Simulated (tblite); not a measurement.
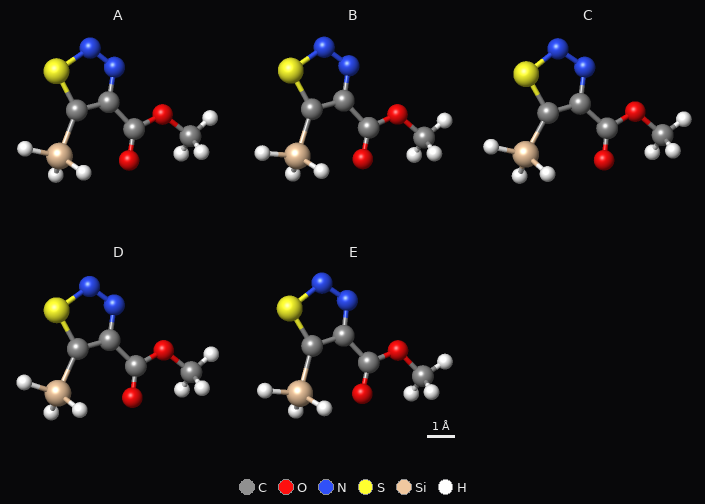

5 geometries from one relaxation of C$_{4}$H$_{6}$N$_{2}$O$_{2}$SSi, in shuffled order. The picture is a ball-and-stick view, seen at a tilt.

These are results of tblite 0.8.0, GFN2-xTB geometry optimisation, gas phase, not measurements. 

**Put them in the order of the run, from the start to the converged end.**

C, D, A, B, E. They are steps 0, 12, 23, 30, 52, at +0.432 eV, +0.093 eV, +0.055 eV, +0.027 eV relative to the last. The energy falls by 0.432 eV in 52 geometry steps. The largest moves after the best rigid fit, 0.50 Å, are those of H atoms. By element the largest moves are H 0.50 Å, Si 0.39 Å, O 0.31 Å, C 0.26 Å, N 0.17 Å, S 0.12 Å. Among the contacts that change: O–Si 3.302 → 2.632 Å, N–N 1.318 → 1.248 Å, C–N 1.403 → 1.346 Å, C–Si 1.844 → 1.886 Å. Bond angles that change, for instance: S–C–Si 116.7° → 129.9°, C–C–Si 136.4° → 123.4°, H–Si–H 110.5° → 118.7°.

The GFN2-xTB geometry optimisation behind this (16 atoms in its input) took 0.49 s of wall time on one thread of Arm Neoverse V1, with a peak memory of 0.18 GiB. The host was shared with other jobs, which can slow a run.
